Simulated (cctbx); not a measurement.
# Structure factors of Mg₂Si: free atoms against the crystal

Mg₂Si in the cubic space group Fm3̄m, a = 6.360 Å. Static structure factors of the conventional cell, from a PBE density from GPAW (a 450 eV cutoff and 6 × 6 × 6 k-points), are set against those of free spherical atoms at the same places. The geometry is the one relaxed with PBE.

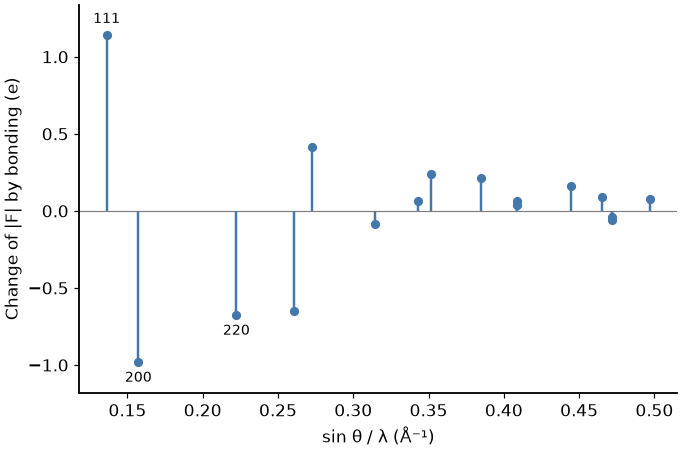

Among the reflections shown the largest change is on 111: |F| goes from 44.62 to 45.76 e, a change of +2.6 %. Past 0.31 Å⁻¹ no reflection shown changes by more than 0.25 e. The outer electrons, which bonding moves, are spread out in space, so they scatter to low angles; the compact cores rule the rest.

Unless a measurement is named, the values are calculated.

Wall times in the study that this comes from, which may hold more runs than are used here (Mg2Si), on shared hosts:

| program | run | level | atoms | k-mesh | cutoff | hardware | wall time |
| --- | --- | --- | --- | --- | --- | --- | --- |
| GPAW | SCF and density | PBE | 3 | 6×6×6 | 450 eV | 8 MPI ranks of Arm Neoverse N1 | 8.5 s |
| cctbx | structure factors | – | – | – | – | 1 thread of Arm Neoverse N1 | 0.48 s |

Each time is that of one step. Some steps read the files of earlier runs, which need not all be listed here.
